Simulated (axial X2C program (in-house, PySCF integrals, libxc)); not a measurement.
## Relativistic diatomic calculation for PtSe⁺

- system: PtSe⁺, single determinant with Ω = 3/2.
- method: TPSS, two-component X2C with atomic mean-field Coulomb and Gaunt terms, Pt dyall-cv3z, Se dyall-cv3z (cores contracted) (axial X2C program (in-house, PySCF integrals, libxc))

**Input file**
```
{"zs": [78, 34], "q": 1, "bas": ["dyall-cv3z", "dyall-cv3z"], "levels": ["PBE0", "HF", "TPSS"], "cc": true, "r0": 2.19, "thr": -2.0, "nmax": 90, "npts": 10, "nst": 2, "ntry": 6}
```

The line is the task of a batch: nuclear charges, charge, bases, the levels to run, a first guess of the distance and further settings. This report covers TPSS with spin-orbit coupling. The log is that of the reference distance 2.223 Å.

Hardware: 1 CPU thread, shared host.

Launched within a batch (the task file carries these settings):
```bash
python <driver script> task.json out
```

**Log**
```
two-component X2C + atomic mean field  TPSS
basis functions 280  fitting functions 1448  grid points 5798
iter        total energy     max residual
   1     -20845.739444218     2.18e-01
   2     -20845.738718534     2.29e-02
   3     -20845.557212939     6.53e-02
   4     -20845.686077830     4.56e-02
   5     -20845.744566933     4.87e-03
   6     -20845.745301690     1.36e-03
   7     -20845.745369831     1.46e-04
   8     -20845.745370809     1.14e-04
   9     -20845.745371155     3.16e-05
  10     -20845.745371185     9.96e-06
  11     -20845.745371188     2.28e-06
  12     -20845.745371188     1.18e-06
converged
one-electron -29838.73580811  Coulomb 8828.45318650  exact exchange 0.00000000  xc functional -448.97565817  nuclear repulsion 631.29912882  atomic mean-field constant -17.78622023
```

**The points of the curve**

```
R (Å)    E (hartree)  dipole (D; origin at the first atom, positive when the second is positive)  highest filled (eV)  lowest empty (eV)
2.090  −20845.738514                                                                        3.23               −12.24             −12.35
2.156  −20845.744031                                                                        3.32               −12.29             −12.26
2.223  −20845.745371                                                                        3.48               −12.33             −12.18
2.301  −20845.743067                                                                        3.68               −12.21             −12.08
2.379  −20845.737894                                                                        3.91               −12.08             −12.00
```

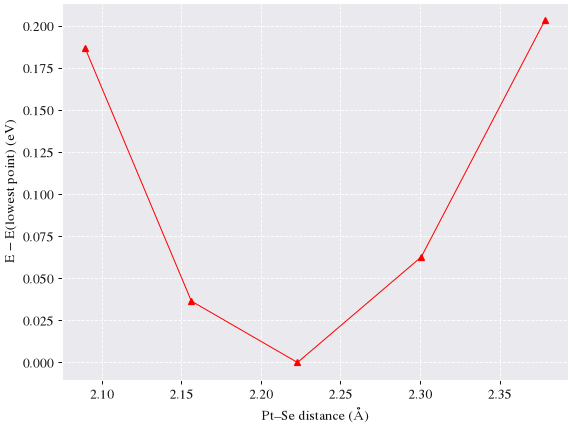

*Energy at 5 bond lengths, for one set of occupations held fixed; the line joins the points.*

A polynomial of degree 3 through 5 points gives rₑ = 2.215 Å, ωₑ = 305.9 cm⁻¹ and Bₑ = 0.06062 cm⁻¹. The minimum lies 4.36 eV below Pt⁺ + Se, each computed as one determinant at the same level.

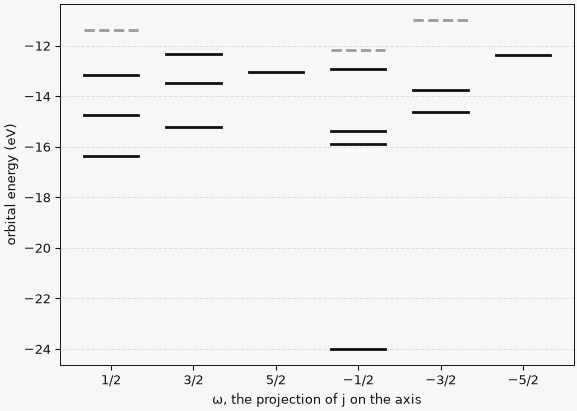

*Orbital energies near the frontier at 2.22 Å, filled (solid) and empty (dashed).*

The highest filled spinor (3/2; 49 % Pt d, 42 % Se p) lies at −12.33 eV, the lowest empty one (−1/2; 50 % Pt d, 29 % Pt s) at −12.18 eV.

**Results in brief**

- outcome: converged
- bond length rₑ: 2.215 Å
- ωₑ: 305.9 cm⁻¹
- energy at the minimum: −20845.74539 hartree
- depth below the fragments: 4.36 eV
- wall time: 6.4 s

**Notes**

Caveats: 5 of the 10 points asked for were kept; at some distances an empty level lies below a filled one, since the occupations are held fixed.
